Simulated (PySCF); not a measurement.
## Atomic calculation, with input and output: As

- system: As, configuration 1s2 2s2 2p6 3s2 3p6 3d10 4s1 4p3 4d1, multiplicity 6.
- method: unrestricted HF, aug-cc-pVDZ-DK, spin-free X2C-1e, Gaussian nucleus (PySCF)

Input file:
```python
from pyscf import gto, scf, dft, mp, cc
import basis_set_exchange as bse
mol = gto.M(atom="As 0 0 0", charge=0, spin=5, symmetry="D2h",
            basis=gto.basis.parse(bse.get_basis("aug-cc-pVDZ-DK", elements=["As"], fmt="nwchem")),
            nucmod="G")
mf = scf.UHF(mol).sfx2c1e()
mf.irrep_nelec = {'Ag': (6, 5), 'B1g': (2, 1), 'B2g': (1, 1), 'B3g': (1, 1), 'B1u': (3, 2), 'B2u': (3, 2), 'B3u': (3, 2)}
mf.kernel()
```

The script is an equivalent of what the driver set up; the driver started from orbitals of its own, so the log can be shorter than this script's would be, and it computed the properties (radii, ⟨L²⟩, response) afterwards. It held the occupations shell by shell, which the script's counts by irreducible representation don't always enforce.

Hardware: 1 CPU thread, shared host.

Output (extracts):
```
damping factor = 0
level_shift factor = 0
DIIS = <class 'pyscf.scf.diis.CDIIS'>
diis_start_cycle = 1
diis_space = 10
diis_damp = 0
SCF conv_tol = 1e-09
SCF conv_tol_grad = None
number electrons alpha = 19  beta = 14
cycle= 1 E= -2258.40060727605  delta_E= -3.46e-05  |g|= 0.00149  |ddm|= 0.0118
cycle= 2 E= -2258.40060878777  delta_E= -1.51e-06  |g|= 0.000368  |ddm|= 0.00271
cycle= 3 E= -2258.40060890041  delta_E= -1.13e-07  |g|= 3.82e-05  |ddm|= 0.00127
cycle= 4 E= -2258.40060890246  delta_E= -2.06e-09  |g|= 4.36e-06  |ddm|= 0.000305
cycle= 5 E= -2258.40060890249  delta_E= -3.37e-11  |g|= 3.67e-07  |ddm|= 4.29e-05
converged SCF energy = -2258.40060890249  <S^2> = 8.7514392  2S+1 = 6.0004797
```

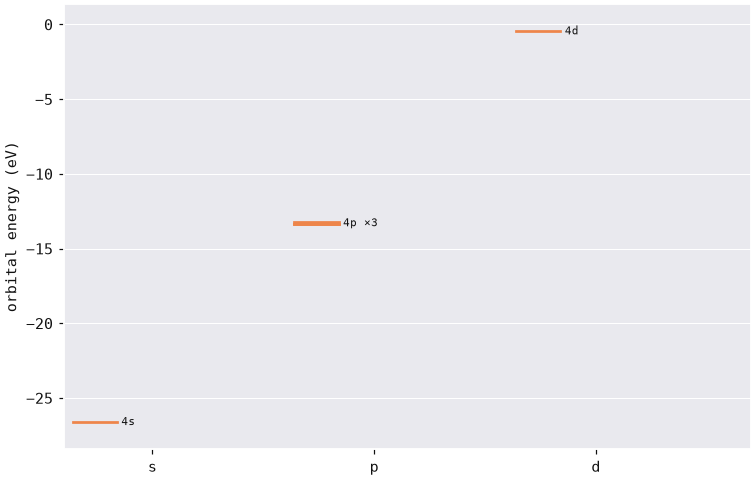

Fig. 1: Orbital energies of the mean field, from the top down to −26.6 eV, by angular momentum, α spin at the left of each column and β at the right; ×n counts the orbitals under one label. Empty levels that the record names by l alone aren't drawn. The highest filled orbital is 4d α at −0.461 eV, the lowest empty one s β at −6.08 eV.

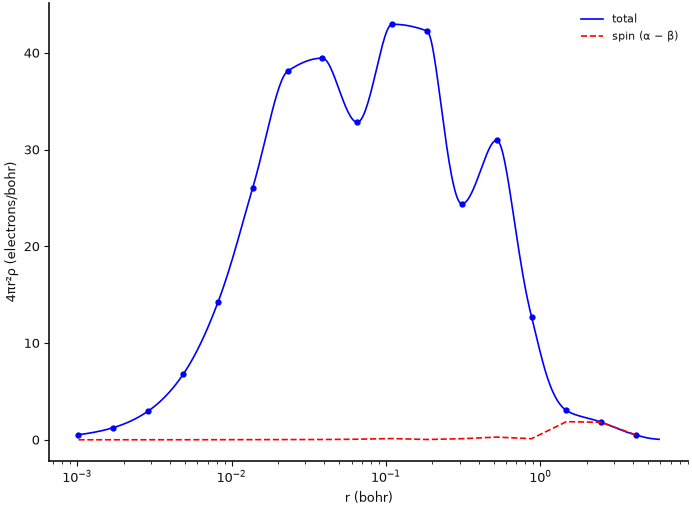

Fig. 2: Spherically averaged radial density 4πr²ρ of the mean field and its spin part; markers are the stored points, which are sparse, and the line is a monotone interpolation between them. The largest stored value is 43.0 electrons/bohr at r = 0.11 bohr. Root-mean-square radii of the shells: 3s 0.639, 3p 0.666, 3d 0.748, 4s 2.07, 4p 2.53, 4d 3.77 bohr.

Summary:

- outcome: converged
- total energy: −2258.4006 hartree
- ⟨S²⟩: 8.751
- ⟨L²⟩: 6.00
- SCF iterations: 5
- CPU time: 0.68 s (integrals apart)

Remarks:

This is not the ground configuration of the species. Caveats: unstable response matrix: no polarizability.
